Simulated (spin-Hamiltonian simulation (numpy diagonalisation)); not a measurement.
# EPR of Cr⁵⁺ at 9.5 and 240 GHz

Powder spectra of Cr⁵⁺, simulated with one spin Hamiltonian at two microwave frequencies and drawn against g in place of the field. Parameters: spin S = 1/2; g⊥ = 1.9451 and g∥ = 1.9469; A⊥(⁵³Cr) = 24.3 MHz and A∥(⁵³Cr) = 82.2 MHz for the 9.5 % of Cr atoms that are ⁵³Cr. The lines are 1.5 mT wide (peak to peak).

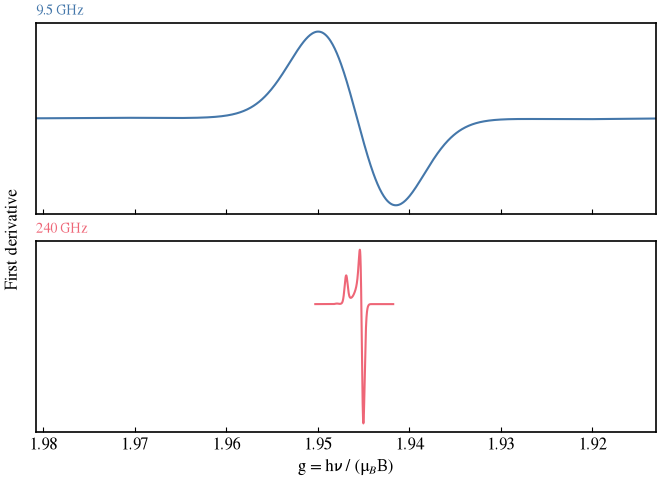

On this scale the two ends of the g tensor, 1.9469 and 1.9451, stay in place. In field they move apart in proportion to the frequency: 0.323 mT at 9.5 GHz and 8.15 mT at 240 GHz. Only 9.5 % of Cr atoms are ⁵³Cr, so the hyperfine coupling hardly shows. At 9.5 GHz the spread is no more than 0.2 line widths, so the g values can't be told apart; at 240 GHz they can.
